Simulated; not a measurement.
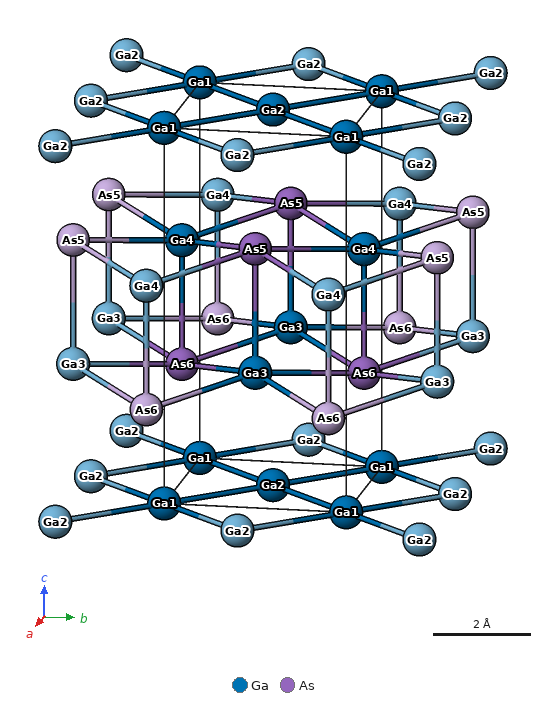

Fig. 1: The structure as given in the input (ball-and-stick view of the cell of the calculation, seen slightly off an axis; neighbours outside the cell are drawn fainter; atoms are numbered from 1 in the order of the input). Near neighbours in the crystal (not all of them lie inside the picture): Ga has 4 Ga at 2.72 Å; Ga has 5 As at 2.65 to 2.75 Å; As has 5 Ga at 2.65 to 2.75 Å.

Ga$_{2}$As: single-point calculation

System: Ga$_{2}$As (P4/nmm, 6 atoms in the cell).
Method: DFT, PBE, plane waves, PAW, no spin polarisation.

The structure was made by swapping elements on the sites of another compound; it need not be a known phase. Figures and captions count atoms from 1; the log counts them from 0 in places.

**Input file**
```yaml
crystal:
  lattice:
    - [3.8478445909, 0.0, 0.0]
    - [0.0, 3.8478445909, 0.0]
    - [0.0, 0.0, 8.0462779261]
  atoms:
    - { symbol: Ga, position: [0.0, 0.0, 0.0] }
    - { symbol: Ga, position: [0.5, 0.5, 0.0] }
    - { symbol: Ga, position: [0.0, 0.5, 0.3597961096] }
    - { symbol: Ga, position: [0.5, 0.0, 0.6402038904] }
    - { symbol: As, position: [0.0, 0.5, 0.6895647313] }
    - { symbol: As, position: [0.5, 0.0, 0.3104352687] }
basis:
  ecutwfc: 420
kpoints:
  mp_grid: { grid: [5, 5, 3], shift: [0.5, 0.5, 0.5] }
hamiltonian:
  xc: pbe
scf:
  occupations: { method: gaussian, width: 0.1 }
output:
  forces: true
  eigenvalues: true
  stress: true
```

Machine: 1 thread of Intel Xeon (Granite Rapids), 192 GiB of memory available, shared host.

Command:
```bash
dft run input.yaml --threads 1 --pin off --max-ram 2560MiB --backend cpu --events-out ev --progress --plain --runs-dir out
```

**What the program printed**
```
Engine: dft, x86_64-unknown-linux-gnu
Pseudopotentials: kind: paw
Pseudopotential: Ga, paw, valence charge 13, recommended cutoff 420 eV (normal), Ga.paw
Pseudopotential: As, paw, valence charge 15, recommended cutoff 420 eV (normal), As.paw
Functional definition: PBE
  parameter kappa = 0.804
  parameter beta = 0.06672455060314922
  exchange = pbe_x(kappa = kappa, mu = beta*pi^2/3)
  correlation = pbe_c(beta = beta)
Crystal: 6 atoms, lattice volume = 119.132 Å³
Basis set: ecut = 420 eV, 2363 PW (Γ), exchange–correlation on 54×54×108 points (8 copies of the dense FFT grid, shifted against one another)
Bands: 50, of which v1, the nominal top of the filled ones, is band 41 counted from 1 (40 counted from 0)
Symmetry: 16 space group operations
Space group: P4/nmm (ITA 129), of the structure as read, at distance tolerance 4.9e-5 Å
k-points: 12 of 75
Non-local potential: Ga, projectors of the file, l = 0: 2, l = 1: 2, l = 2: 3, l = 3: 1
Non-local potential: As, projectors of the file, l = 0: 2, l = 1: 2, l = 2: 3, l = 3: 1
PAW form: soft (Blöchl's): semilocal exchange-correlation on the pseudo side does not see the compensation charge
PAW one-centre angular grid: Ga, 590 points (default); XC on 64 Gauss nodes
PAW one-centre angular grid: As, 590 points (default); XC on 64 Gauss nodes
Initial density: superposition of atomic densities (neutral atoms: chi_scale 0, normalization atom), corrected by the library's trained network
Initial wavefunctions: pseudopotential atomic-orbital guess
Functional: x = pbe(κ = 0.804, μ = 0.2195149727645171), c = pbe(β = 0.06672455060314922)
SCF iter   1: F=—  HF=-24844.374189 eV  |F-HF|=—  |Δ(HF+E_count)|=         —  Δρ=3.27e-3  dr2=1.09e-1  ethr=1.77e-3  ⟨swp⟩=6.2  Hψ=2153  notcnv=0  defer=3
preconditioner: auto → Resta (q_TF=auto, 2.564 Å⁻¹)  ε∞=4.3  [insulator: Δε(μ)=0.183 eV  Ē_g=14.799 eV  σ=0.100 eV  W_gap=0.76  n_scr=38 (ndim 8)  ℏωp=26.8 eV  f_vac=0.000  D(μ)=1.45/eV (n_scr^D=2)  ε∞_Penn≈4.3]
SCF iter   2: F=—  HF=-24844.356297 eV  |F-HF|=—  |Δ(HF+E_count)|=   1.79e-2  Δρ=1.45e-3  dr2=2.89e-3  ethr=1.33e-4  ⟨swp⟩=1.8  Hψ=721  notcnv=0  defer=18
SCF iter   3: F=—  HF=-24844.355725 eV  |F-HF|=—  |Δ(HF+E_count)|=   5.72e-4  Δρ=7.95e-4  dr2=1.12e-3  ethr=3.52e-6  ⟨swp⟩=2.1  Hψ=873  notcnv=0  defer=10
automatic band count: iteration 3 solves 49 bands in place of 50: the levels show a gap, and the empty bands left out lie too high to hold charge; the band table lists the bands solved (type scf.n_extra_bands for more)
SCF iter   4: F=—  HF=-24844.355656 eV  |F-HF|=—  |Δ(HF+E_count)|=   6.92e-5  Δρ=3.78e-4  dr2=1.49e-4  ethr=1.37e-6  ⟨swp⟩=2.1  Hψ=942  notcnv=0  defer=10
SCF iter   5: F=—  HF=-24844.355635 eV  |F-HF|=—  |Δ(HF+E_count)|=   2.15e-5  Δρ=9.13e-5  dr2=1.19e-5  ethr=1.82e-7  ⟨swp⟩=2.0  Hψ=936  notcnv=0  defer=10
SCF iter   6: F=—  HF=-24844.355630 eV  |F-HF|=—  |Δ(HF+E_count)|=   5.03e-6  Δρ=1.85e-5  dr2=4.28e-7  ethr=1.45e-8  ⟨swp⟩=2.0  Hψ=1066  notcnv=0  defer=10
SCF iter   7: F=-24844.355629 eV  HF=-24844.355629 eV  |F-HF|=2.00e-8  |Δ(HF+E_count)|=   3.58e-7  Δρ=8.39e-6  dr2=6.47e-8  ethr=1.22e-10  ⟨swp⟩=9.2  Hψ=2710  notcnv=0
SCF 1 converged in 7 iterations: F = -24844.355629 eV  dr2 = 6.47e-8
  greatest PAW one-centre occupation: 0.999 electrons in one spin orbital (limit 2), on the As atom at site 5 (counted from 0), in its partial waves of l = 2
```

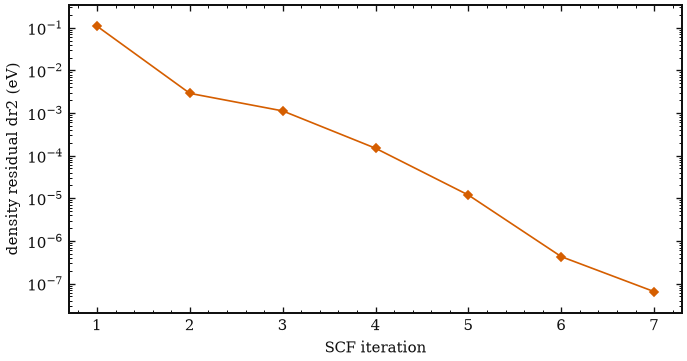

Fig. 2: Convergence of the self-consistent field: density residual dr2 against the SCF iteration. The residual falls at every step.

```
SCF converged after 7 iterations
Free energy (F): -24844.355629 eV
Harris-Foulkes:  -24844.355629 eV  (|F-HF|=2.00e-8)
Internal energy: -24844.347579 eV  (E = F + TS)
E sigma→0 (E₀):  -24844.351604 eV
Entropy (-TS):   -0.008051 eV (-1.342 meV/atom)
Fermi energy:    9.947521 eV
--- Per-component energies (eV) ---
  E_band       = -609.987778
  E_kinetic    = 663.210488
  E_local      = -10477.925604  (includes V_loc(G=0)·N_el)
  E_nonlocal   = 347.728765
  E_hartree    = 5202.563678
  E_xc         = -435.799074
  E_vxc        = -390.715449  (∫ρ·V_xc dr)
  E_paw        = -11611.767226  (= ΣΔE_a)
  E_vpaw       = -1157.407095  (= ΣTr[D̂ρ^β])
  E_aug_tail   = -0.000445  (compensation charges beyond the density's cutoff)
  E_ewald      = -8532.358162
  E_smearing   = -0.008051  (= −TS)
  E_closure    = -0.000000  (closes the sum)
  Σ components = -24844.355629   (vs F -24844.355629, Δ=0.00e0)
--- Forces (eV/Å), atoms counted from 1 ---
  atom   1  Ga     0.00000000     0.00000000     0.00000000
  atom   2  Ga     0.00000000     0.00000000    -0.00000000
  atom   3  Ga     0.00000000     0.00000000     0.05836702
  atom   4  Ga     0.00000000     0.00000000    -0.05836702
  atom   5  As     0.00000000     0.00000000     0.04001947
  atom   6  As     0.00000000     0.00000000    -0.04001947
  max |Σ_I F_I| component: 8.33e-17 eV/Å
--- Stress (GPa, compression-positive) ---
        0.923348       0.000000       0.000000
        0.000000       0.923348       0.000000
        0.000000       0.000000      -0.049553
  P = ⅓ Tr σ = 0.5990 GPa (5.990 kbar)
--- Band table (eV; the first three rows and the last of 12) ---
  k-point 0: bands = ["-25.6965", "-25.6963", "-25.6927", "-25.6925", "-25.6915", "-25.6914", "-25.6908", "-25.6908", "-25.6896", "-25.6894", "-5.3257", "-5.2136", "-5.2008", "-5.1307", "-5.1113", "-5.1072", "-5.0129", "-5.0091", "-5.0071", "-5.0060", "-5.0042", "-4.9827", "-4.9779", "-4.9761", "-4.9636", "-4.9631", "-4.9513", "-4.9486", "-4.8639", "-4.7480", "-2.7175", "-1.4381", "1.1698", "5.0666", "5.5610", "6.8145", "7.2296", "8.0885", "8.3734", "9.2442", "9.4018", "10.1526", "10.7395", "12.1080", "12.2067", "13.8158", "14.9612", "15.1009", "15.2660"]
  k-point 1: bands = ["-25.6965", "-25.6963", "-25.6927", "-25.6925", "-25.6915", "-25.6914", "-25.6908", "-25.6908", "-25.6896", "-25.6894", "-5.3257", "-5.2095", "-5.2025", "-5.1364", "-5.1087", "-5.1081", "-5.0123", "-5.0078", "-5.0029", "-4.9986", "-4.9955", "-4.9951", "-4.9834", "-4.9764", "-4.9722", "-4.9624", "-4.9487", "-4.9455", "-4.8639", "-4.7480", "-2.5660", "-1.7911", "1.7817", "4.4552", "5.5016", "6.5727", "7.2310", "7.3121", "9.1985", "9.6842", "9.7624", "10.2242", "10.8203", "12.2527", "13.2406", "13.4688", "14.1720", "14.9462", "15.0694"]
  k-point 2: bands = ["-25.6961", "-25.6960", "-25.6929", "-25.6928", "-25.6916", "-25.6913", "-25.6912", "-25.6908", "-25.6886", "-25.6885", "-5.2464", "-5.1394", "-5.1321", "-5.1225", "-5.0780", "-5.0669", "-5.0408", "-5.0273", "-5.0230", "-5.0108", "-5.0074", "-5.0032", "-4.9839", "-4.9823", "-4.9738", "-4.9671", "-4.9645", "-4.9570", "-4.9155", "-4.8601", "-2.0808", "-1.0371", "1.8159", "3.4009", "4.0605", "5.7893", "7.1339", "7.5077", "8.5830", "9.1772", "10.5885", "10.9714", "11.3110", "11.7985", "12.8678", "13.2786", "13.6217", "14.7096", "14.8783"]
  k-point 11: bands = ["-25.6953", "-25.6953", "-25.6937", "-25.6937", "-25.6920", "-25.6920", "-25.6911", "-25.6911", "-25.6866", "-25.6866", "-5.2390", "-5.2390", "-5.1927", "-5.1927", "-5.0940", "-5.0940", "-5.0219", "-5.0219", "-4.9971", "-4.9971", "-4.9873", "-4.9873", "-4.9861", "-4.9861", "-4.9489", "-4.9489", "-4.9351", "-4.9351", "-4.8888", "-4.8888", "-0.2088", "-0.2088", "4.3486", "4.3486", "4.4482", "4.4482", "4.7069", "4.7069", "7.5212", "7.5212", "7.6387", "7.6387", "8.7185", "8.7185", "11.3273", "11.3273", "16.0600", "16.0600", "17.6309"]
```

**Summary**

- outcome: converged
- space group (tolerance 0.01 Å): P4/nmm (129)
- electrons treated: 82
- free energy: −24844.3556 eV
- Fermi energy: 9.948 eV
- gap on the k-point mesh: none (metallic)
- pressure: 0.60 GPa
- largest force (length of the vector): 0.058 eV/Å
- wall time: 2.2 s
- peak memory: 0.41 GiB

**Notes**

Settings chosen away from the usual ones: kpoints.mp_grid.shift set to [0.5, 0.5, 0.5]; kpoints.mp_grid.grid set to [5, 5, 3] (from [10, 10, 6]). These settings are looser than, or depart from, a standard set-up, so the numbers are not reference values for this system.
